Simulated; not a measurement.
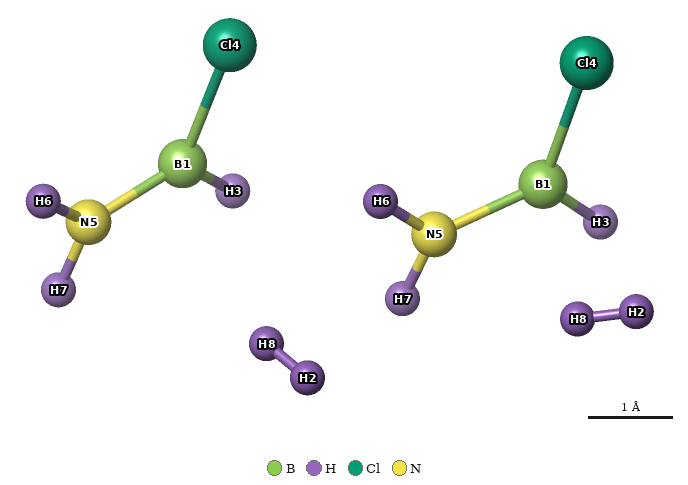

Two geometries of BNH$_{5}$Cl, drawn at one scale. One is the start of a relaxation, the other its converged end. The picture is a ball-and-stick view, seen from a free direction.

Theory: RKS PBE-D4/def2-mTZVP. (no spin polarisation; force threshold 0.03 eV/Å; at most 50 steps)

Q: Which geometry has the lower energy?

A: The left one is the relaxed one. The run was meant to prepare an end point of a later path (reaction) calculation, from a guessed geometry; whether the relaxed structure still is that end point isn't judged here. The largest move after the best rigid fit is that of H2, 1.10 Å. By element the largest moves are H 1.10 Å, B 0.42 Å, Cl 0.35 Å, N 0.21 Å. Some distances before and after: B1–N5 1.468 → 1.393 Å, H2–H8 0.712 → 0.751 Å, B1–Cl4 1.776 → 1.785 Å. Over 16 accepted moves (19 points after the start) the energy falls by 0.383 eV. Largest force component: 2.4 eV/Å at the start, 0.023 eV/Å at the end. The line search rejected the trial steps at points 10, 12, 14 of the run, counted from 0. The forces were under the threshold at step 11 (counted from 0), but the run went on from there.

Timing: the PBE-D4/def2-mTZVP relaxation behind this (8 atoms in its input) took 21 s on 2 threads of Arm Neoverse V1, with a peak memory of 0.14 GiB. The command was `dft run input.yaml --threads 2 --pin off --max-ram 3072MiB --backend cpu --events-out ev --progress --plain --runs-dir out`. The host was shared with other jobs. The program was a development build.
